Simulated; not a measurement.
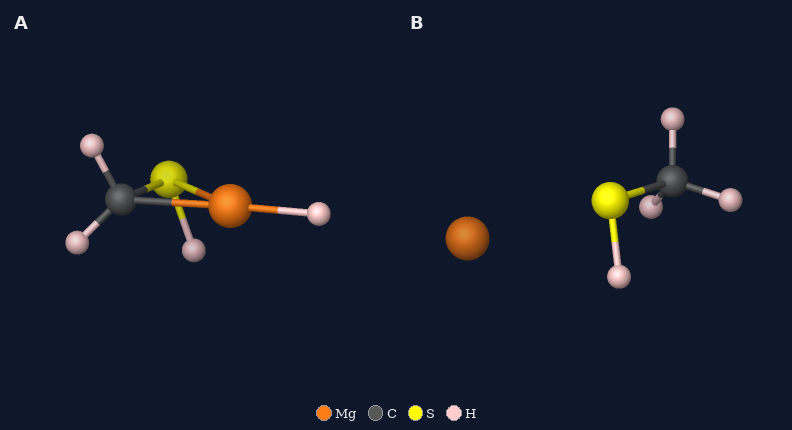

2 stationary structures of one formula. Geometries: PBE0-D4/def2-TZVP. Electronic energies: r2SCAN-D4/def2-TZVPP, without zero-point energy. No frequency run is at hand to confirm each as a minimum. Each is one conformer, not always the lowest.

Rank them by energy, lowest first.

B is lowest (C1); A lies 0.292 eV above it (C1).

Give E(B) − E(A) in eV at these levels too: ωB97M-V/def2-TZVPP; PBE0-D4/def2-TZVP; r2SCAN-D4/def2-TZVPP; PBE-D4/def2-TZVPP; B3LYP-D4/def2-TZVPP; RHF-CCSD(T) (frozen core)/def2-TZVPP; PBE0-D4/def2-TZVPP.

| level | E(B) − E(A) (eV) |
| --- | --- |
| ωB97M-V/def2-TZVPP | −0.564 |
| PBE0-D4/def2-TZVP | −0.571 |
| r2SCAN-D4/def2-TZVPP | −0.292 |
| PBE-D4/def2-TZVPP | −0.566 |
| B3LYP-D4/def2-TZVPP | −0.631 |
| RHF-CCSD(T) (frozen core)/def2-TZVPP | −0.534 |
| PBE0-D4/def2-TZVPP | −0.572 |

Cost: 14 timed runs behind this (inputs of 7 atoms) took 1.5 to 30 s of wall time each (median 3.2 s), on 2 threads of Arm Neoverse V2. The hosts were shared, so the times are rough. The program was a development build.
